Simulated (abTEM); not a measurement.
# Ru along [001]: contrast against defocus

Ru in the hexagonal space group P6₃/mmc; a = 2.722 Å and c = 4.281 Å. Simulated picture (abTEM, multislice) for a parallel beam of 200 keV electrons through 13 Å of crystal, with a spherical aberration of 10 µm and a 35 mrad aperture. Underfocus counts as positive. On the right, the intensity at the marked columns in five pictures at separate settings of the focus.

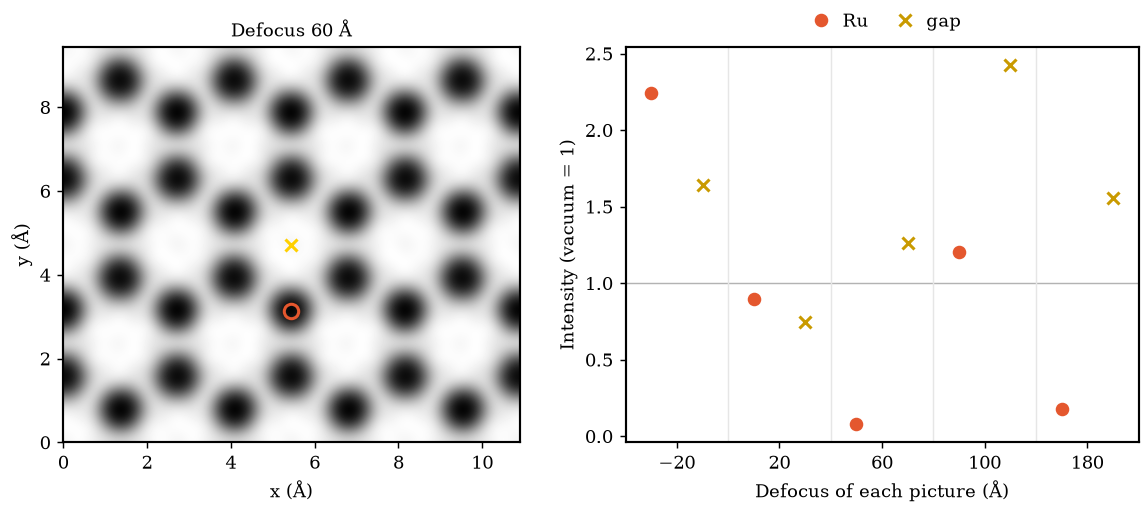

The Ru column is dark at a defocus of 60 Å (0.08 of the vacuum level) and bright at −20 Å (2.24). Whether atoms look dark or bright is a matter of focus, which is why such pictures are read beside a simulation. In the picture shown, the darkest of these places is the Ru column (0.08) and the brightest the gap (1.26).

Measured cost: 4.4 s on 1 thread of Arm Neoverse V1, shared host (abTEM, HRTEM image, Ru).
